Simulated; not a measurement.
# Bands of Sb along high-symmetry lines under strain

A single layer of Sb with a hexagonal cell, 1.6 Å from its lowest to its highest nuclei; a = 4.019 Å in the plane. Calculated with the LDA functional (a plane-wave cutoff of 420 eV and 6 × 6 × 1 k-points). Changes of the cell edges count from the unstrained cell. Each panel has its zero at its own valence-band top.

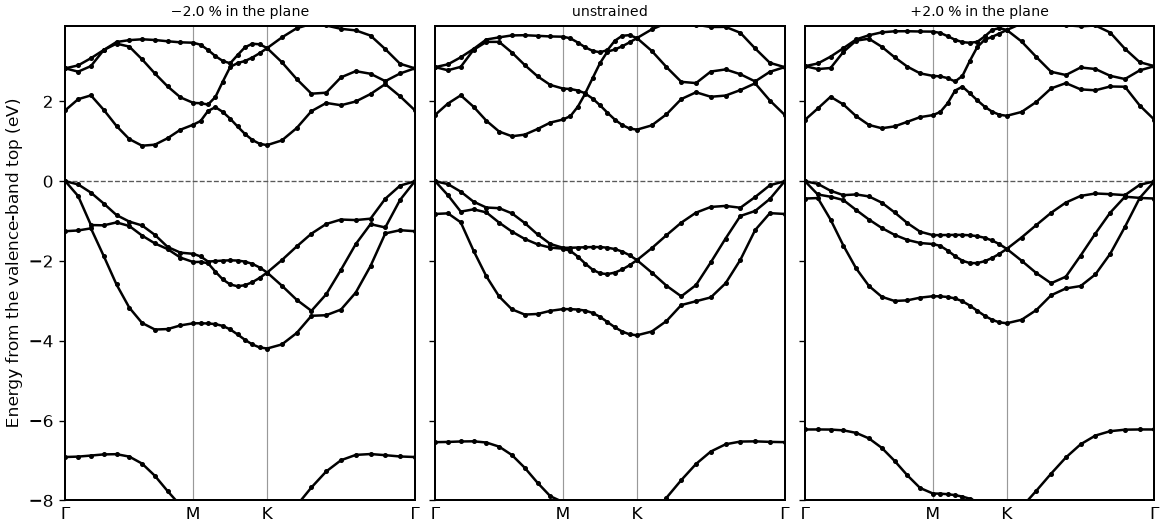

| cell | gap on the path (eV) | smallest vertical gap (eV) | valence top | conduction bottom |
| --- | --- | --- | --- | --- |
| −2.0 % in the plane | 0.89 | 1.78 | Γ | between M and Γ (about 40 % of the way from M) |
| unstrained | 1.13 | 1.66 | Γ | between M and Γ (about 40 % of the way from M) |
| +2.0 % in the plane | 1.33 | 1.54 | Γ | between M and Γ (about 40 % of the way from M) |

The gap on this path is largest at +2.0 % in the plane, 1.33 eV, and smallest at −2.0 % in the plane, 0.89 eV. Spin–orbit coupling is left out.

Wall times of the underlying runs (SCF and bands, LDA, Sb, 2 atoms, k-mesh 6×6×1, cutoff 420 eV): 3 runs, 10 to 13 s each, on 16 threads of Intel Xeon 6975P-C (Granite Rapids), shared host.
